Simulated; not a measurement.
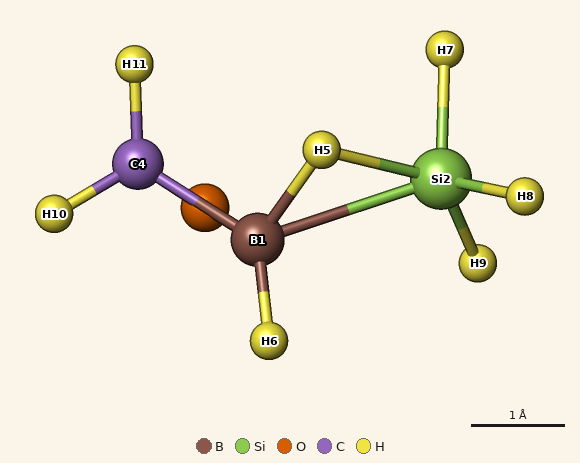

This is the input geometry for a relaxation of CH$_{7}$BOSi (started from a transition state, displaced along its imaginary mode). The picture is a ball-and-stick view, seen at a tilt.

The calculation used RKS PBE0-D4/def2-TZVP.

Input file:
```yaml
crystal:
  periodic: [false, false, false]
  atoms:
    - {symbol: B, position_ang: [-0.664146, -0.156710, 0.289543]}
    - {symbol: Si, position_ang: [1.259874, -0.914705, -0.237251]}
    - {symbol: O, position_ang: [-1.004652, 0.429629, -1.001387]}
    - {symbol: C, position_ang: [-1.172884, 1.295483, 0.078637]}
    - {symbol: H, position_ang: [0.535240, 0.179060, 0.714858]}
    - {symbol: H, position_ang: [-1.214824, -1.069740, 0.848586]}
    - {symbol: H, position_ang: [2.128918, 0.131243, -0.819136]}
    - {symbol: H, position_ang: [1.946934, -1.599412, 0.884695]}
    - {symbol: H, position_ang: [0.894991, -1.916351, -1.275205]}
    - {symbol: H, position_ang: [-2.194428, 1.459898, 0.431429]}
    - {symbol: H, position_ang: [-0.514922, 2.161701, 0.085330]}
basis:
  gaussian: {orbitals: def2-TZVP}
hamiltonian: {xc: pbe0, dispersion: d4}
relax: {f_tol: 0.005, max_steps: 200}
```

Predict the outcome.

Over 28 accepted moves (29 points after the start) the energy falls by 126.1 kJ/mol. The largest force component goes from 0.63 to 0.0022 eV/Å. The line search rejected the trial step at point 20 of the run, counted from 0. The largest moves after the best rigid fit, 1.35 Å, are those of O3, H6 and H9. Largest moves by element: H 1.35 Å, O 1.34 Å, B 1.06 Å, Si 0.52 Å, C 0.49 Å. Among the contacts that change: Si2–H5 1.621 → 2.971 Å, Si2–O3 2.742 → 1.678 Å, B1–Si2 2.134 → 2.920 Å, B1–O3 1.458 → 1.664 Å. New bonds form: Si2–O3 (2.74 → 1.68 Å). Bonds break: Si2–H5 (1.62 → 2.97 Å). Bond angles that change, for instance: C4–B1–H5 96.0° → 118.3°, O3–B1–H6 127.5° → 109.9°, O3–C4–H10 117.1° → 108.3°.

Final geometry:

```xyz
11

B    -0.7341    0.2871    1.2550
Si    1.1177   -0.8050   -0.7214
O    -0.4420   -0.4816   -0.1919
C    -0.9777    0.9082   -0.1485
H     0.3041    0.5220    1.8094
H    -1.6265   -0.2579    1.8317
H     2.0098    0.3176   -0.3477
H     1.5194   -2.0697   -0.0704
H     1.0626   -0.9478   -2.1964
H    -1.9531    0.9125   -0.6244
H    -0.2802    1.6148   -0.5952
```

The end point in the same view:

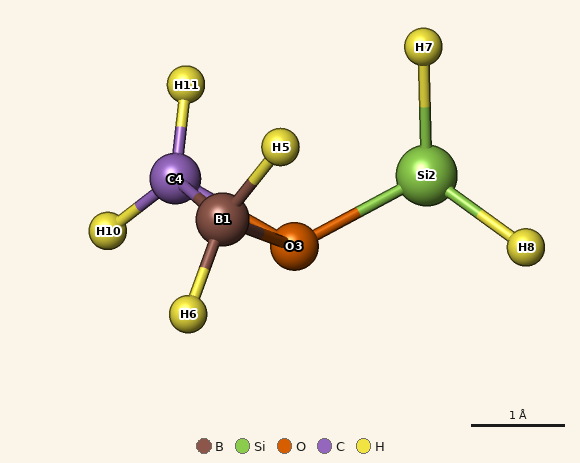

Time and hardware: the PBE0-D4/def2-TZVP run behind this (11 atoms in its input) needed 37 s of wall time on 4 threads (processor not recorded). The program was a development build.
